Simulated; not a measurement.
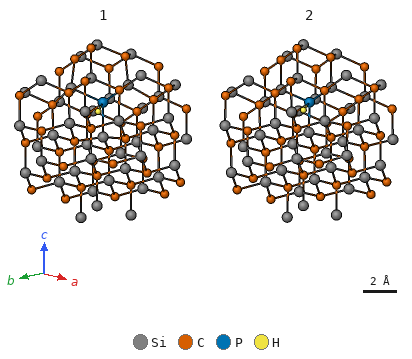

Two geometries of a defect cell of composition Si48C47PH (cell charge +1), drawn at one scale. One is the start of a relaxation, the other its converged end. Style: ball-and-stick. Shown: the atoms within 5.8 Å of the atom that moves most (axes of the cell of the calculation (origin shifted)), from a free direction.

Level of theory: DFT, PBEsol, PAW, plane waves. Set-up: plane-wave cutoff 420 eV; k-point mesh 1 × 1 × 1; mesh shifted by (0.25, 0.25, 0.25); collinear spin; atoms relaxed in a fixed cell; force threshold 0.03 eV/Å; at most 80 steps.

Which of the two is the end point?

Answer. Structure 1 is the relaxed one. A Si atom moves most: 0.29 Å along −c. Largest moves by element: Si 0.29 Å, H 0.27 Å, C 0.13 Å, P 0.05 Å. The lattice vectors keep their values. Among the contacts that change: Si–Si 3.097 → 3.553 Å, Si–Si 3.080 → 3.523 Å, Si–Si 3.108 → 3.542 Å, P–Si 1.883 → 2.179 Å. Bond angles that change, for instance: Si–C–Si 112.5° → 101.1°, C–Si–P 111.5° → 102.0°, Si–C–Si 111.3° → 101.9°. Over 6 geometry steps the energy falls by 5.910 eV per cell of the calculation. Largest force component: 10 eV/Å at the start, 0.015 eV/Å at the end. Cost: 7.4 s on 1 × NVIDIA GB200 with 8 threads of Arm Neoverse-V2, peak memory 2 GiB.

Limits of the set-up: the cell is charged, on a uniform background, and energies carry no finite-size correction.
